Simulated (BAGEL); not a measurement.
# C2H4FNSi (SMILES N#CC[SiH2]F): HF/def2-SVP (density fitting with qzvpp-jkfit)

Aim: the vertical ionisation energy of C2H4FNSi at HF/def2-SVP (density fitting with qzvpp-jkfit), from 2 runs. 

The results are computed with BAGEL 1.2.2.

5 further runs of the same task are left out: 4 that didn't finish, 1 set aside as unsound or not needed.

### 1 The structure to begin with

C2H4FNSi has 9 atoms, charge 0, and is taken as a singlet. SMILES: `N#CC[SiH2]F`. The coordinates come from a GFN2-xTB relaxation. This is one conformer, not always the lowest.

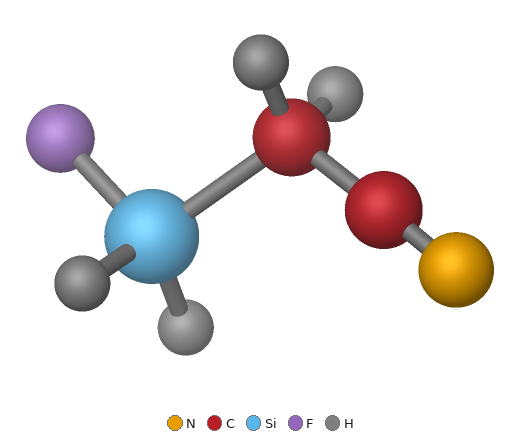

The structure, seen from a chosen angle (nitrogen amber, carbon red, silicon blue, fluorine purple, hydrogen grey).

### 2 The energy at HF/def2-SVP (density fitting with qzvpp-jkfit)

job.json

```json
{ "bagel": [

{
  "title": "molecule",
  "basis": "svp",
  "df_basis": "qzvpp-jkfit",
  "angstrom": true,
  "geometry": [
    { "atom": "N", "xyz": [       1.503500,      -2.128930,       0.860970 ] },
    { "atom": "C", "xyz": [       1.195660,      -1.119080,       0.420570 ] },
    { "atom": "C", "xyz": [       0.783360,       0.136220,      -0.123400 ] },
    { "atom": "Si", "xyz": [      -1.117240,       0.345610,      -0.072670 ] },
    { "atom": "F", "xyz": [      -1.366070,       1.801200,      -0.716030 ] },
    { "atom": "H", "xyz": [       1.141490,       0.201070,      -1.154080 ] },
    { "atom": "H", "xyz": [       1.263530,       0.935560,       0.446630 ] },
    { "atom": "H", "xyz": [      -1.788620,      -0.596270,      -0.950550 ] },
    { "atom": "H", "xyz": [      -1.615620,       0.424600,       1.288560 ] }
  ]
},

{
  "title": "hf"
},

{
  "title": "print",
  "file": "orbitals.molden",
  "orbitals": true
}

]}
```

Started as:

```
$ BAGEL_NUM_THREADS=1 BAGEL job.json > job.out
```

Output:

```text
* using 1 threads per process

  ===============================================================
  ===============================================================

  *** Geometry ***

  { "atom" : "N", "xyz" : [      2.841203,     -4.023095,      1.626998 ] },
  { "atom" : "C", "xyz" : [      2.259470,     -2.114755,      0.794762 ] },
  { "atom" : "C", "xyz" : [      1.480336,      0.257418,     -0.233192 ] },
  { "atom" : "Si", "xyz" : [     -2.111278,      0.653108,     -0.137326 ] },
  { "atom" : "F", "xyz" : [     -2.581498,      3.403775,     -1.353101 ] },
  { "atom" : "H", "xyz" : [      2.157103,      0.379967,     -2.180895 ] },
  { "atom" : "H", "xyz" : [      2.387726,      1.767952,      0.844008 ] },
  { "atom" : "H", "xyz" : [     -3.380002,     -1.126787,     -1.796279 ] },
  { "atom" : "H", "xyz" : [     -3.053079,      0.802378,      2.435025 ] },

  Number of auxiliary basis functions:      504

  Since a DF basis is specified, we compute 2- and 3-index integrals:
    o Being stored without compression. Storage requirement is 0.036 GB

  Number of basis functions:       94
  Number of electrons      :       46

    * METHOD: MOLECULE                             0.22

  *** RHF ***

  === Nuclear Repulsion ===
   201.4093945368

      * DIIS with orbital gradients will be used.

  === RHF iteration (svp) ===
      0       -520.41478504          0.01757746           0.06
      1       -520.56640281          0.01303925           0.06
      2       -520.66357939          0.00215808           0.06
      3       -520.66663925          0.00100877           0.06
      4       -520.66728435          0.00018808           0.06
      5       -520.66731703          0.00007234           0.06
      6       -520.66732185          0.00001897           0.06
      7       -520.66732232          0.00000509           0.06
      8       -520.66732234          0.00000257           0.06
      9       -520.66732234          0.00000084           0.06
     10       -520.66732234          0.00000037           0.06
     11       -520.66732234          0.00000018           0.06
     12       -520.66732234          0.00000010           0.06
     13       -520.66732234          0.00000004           0.06
     14       -520.66732234          0.00000002           0.06
     15       -520.66732234          0.00000001           0.06
    * SCF iteration converged.

    * Permanent dipole moment:
           (    0.362713,    -0.733211,     0.311507) a.u.

    * METHOD: HF                                   1.16

    * METHOD: PRINT                                0.01

  ===============================================================
```

Wall time 1.6 s (1 thread of Arm Neoverse V2, shared host); peak memory 0.14 GiB.

### 3 The doublet cation

hf.json

```json
{ "bagel" : [

{
  "title" : "molecule",
  "basis" : "svp",
  "df_basis" : "qzvpp-jkfit",
  "angstrom" : true,
  "geometry" : [
    { "atom" : "N", "xyz" : [       1.503500,      -2.128930,       0.860970 ] },
    { "atom" : "C", "xyz" : [       1.195660,      -1.119080,       0.420570 ] },
    { "atom" : "C", "xyz" : [       0.783360,       0.136220,      -0.123400 ] },
    { "atom" : "Si", "xyz" : [      -1.117240,       0.345610,      -0.072670 ] },
    { "atom" : "F", "xyz" : [      -1.366070,       1.801200,      -0.716030 ] },
    { "atom" : "H", "xyz" : [       1.141490,       0.201070,      -1.154080 ] },
    { "atom" : "H", "xyz" : [       1.263530,       0.935560,       0.446630 ] },
    { "atom" : "H", "xyz" : [      -1.788620,      -0.596270,      -0.950550 ] },
    { "atom" : "H", "xyz" : [      -1.615620,       0.424600,       1.288560 ] }
  ]
},

{ "title" : "uhf", "charge" : 1, "nopen" : 1 },

{ "title" : "print", "file" : "orbitals.molden", "orbitals" : true }

]}
```

Started as:

```
$ BAGEL_NUM_THREADS=1 BAGEL hf.json > hf.out
```

Output:

```text
* using 1 threads per process

  ===============================================================
  ===============================================================

  *** Geometry ***

  { "atom" : "N", "xyz" : [      2.841203,     -4.023095,      1.626998 ] },
  { "atom" : "C", "xyz" : [      2.259470,     -2.114755,      0.794762 ] },
  { "atom" : "C", "xyz" : [      1.480336,      0.257418,     -0.233192 ] },
  { "atom" : "Si", "xyz" : [     -2.111278,      0.653108,     -0.137326 ] },
  { "atom" : "F", "xyz" : [     -2.581498,      3.403775,     -1.353101 ] },
  { "atom" : "H", "xyz" : [      2.157103,      0.379967,     -2.180895 ] },
  { "atom" : "H", "xyz" : [      2.387726,      1.767952,      0.844008 ] },
  { "atom" : "H", "xyz" : [     -3.380002,     -1.126787,     -1.796279 ] },
  { "atom" : "H", "xyz" : [     -3.053079,      0.802378,      2.435025 ] },

  Number of auxiliary basis functions:      504

  Since a DF basis is specified, we compute 2- and 3-index integrals:
    o Being stored without compression. Storage requirement is 0.036 GB

  Number of basis functions:       94
  Number of electrons      :       46

    * METHOD: MOLECULE                             0.22

  *** Open-shell HF ***

  === Nuclear Repulsion ===
   201.4093945368

      * DIIS with orbital gradients will be used.

  === UHF iteration (svp) ===
      0       -519.85847384          0.03908405           0.13
      1       -519.79053010          0.05008447           0.13
      2       -519.52566601          0.06166655           0.13
      3       -520.18202965          0.01478813           0.13
      4       -520.22052508          0.00668106           0.13
      5       -520.23242977          0.00184553           0.13
      6       -520.23500629          0.00056341           0.13
      7       -520.23622635          0.00030870           0.13
      8       -520.23739995          0.00022733           0.13
      9       -520.23876734          0.00015799           0.13
     10       -520.23963553          0.00009593           0.13
     11       -520.23978340          0.00005414           0.13
     12       -520.23983152          0.00003116           0.13
     13       -520.23983742          0.00003271           0.13
     14       -520.23983942          0.00002865           0.13
     15       -520.23984419          0.00002706           0.13
     16       -520.23985261          0.00002209           0.13
     17       -520.23986251          0.00001452           0.13
     18       -520.23986554          0.00000934           0.13
     19       -520.23986734          0.00000674           0.13
     20       -520.23986755          0.00000645           0.13
     21       -520.23986787          0.00000569           0.12
     22       -520.23986796          0.00000421           0.13
     23       -520.23986795          0.00000305           0.13
     24       -520.23986811          0.00000247           0.13
     25       -520.23986825          0.00000206           0.13
     26       -520.23986827          0.00000165           0.13
     27       -520.23986829          0.00000140           0.13
     28       -520.23986830          0.00000129           0.13
     29       -520.23986831          0.00000116           0.13
     30       -520.23986830          0.00000099           0.13
     31       -520.23986828          0.00000074           0.13
     32       -520.23986830          0.00000055           0.13
     33       -520.23986834          0.00000045           0.13
     34       -520.23986834          0.00000039           0.13
     35       -520.23986835          0.00000028           0.13
     36       -520.23986835          0.00000019           0.13
     37       -520.23986835          0.00000016           0.13
     38       -520.23986835          0.00000013           0.13
     39       -520.23986835          0.00000010           0.13
     40       -520.23986835          0.00000009           0.13
     41       -520.23986835          0.00000007           0.13
     42       -520.23986835          0.00000005           0.13
     43       -520.23986835          0.00000004           0.13
     44       -520.23986835          0.00000003           0.13
     45       -520.23986835          0.00000002           0.13
     46       -520.23986835          0.00000002           0.13
     47       -520.23986835          0.00000001           0.13
     48       -520.23986835          0.00000001           0.13
    * SCF iteration converged.

    * S^2 (UHF) is 0.9646

    * Permanent dipole moment:
           (   -2.064862,     2.227202,    -0.857479) a.u.

    * METHOD: UHF                                  6.47

    * METHOD: PRINT                                0.01

  ===============================================================
```

Run time: 6.9 s. Hardware: 1 thread of Arm Neoverse V2, shared host; peak memory 0.14 GiB.

### 4 What came out

Level: HF/def2-SVP (density fitting with qzvpp-jkfit).

| quantity | value |
| --- | --- |
| singlet C2H4FNSi: total energy | -520.66732 Eh |
| singlet C2H4FNSi: dipole moment | 2.22 D |
| singlet C2H4FNSi: HOMO energy | -12.21 eV |
| singlet C2H4FNSi: LUMO energy | 3.46 eV |
| singlet C2H4FNSi: HOMO–LUMO gap | 15.68 eV |
| doublet cation: total energy | -520.23987 Eh |
| doublet cation: ⟨S²⟩ | 0.965 |
| vertical ionisation energy (to the doublet cation) | 11.632 eV |

**Reading.** Removing an electron at fixed nuclei costs 11.63 eV (1122 kJ/mol). The negative HOMO energy of the first species, 12.21 eV, lies 0.58 eV above that difference. ⟨S²⟩ (doublet cation) is 0.96 where a pure doublet has 0.75: the reference is spin-contaminated.
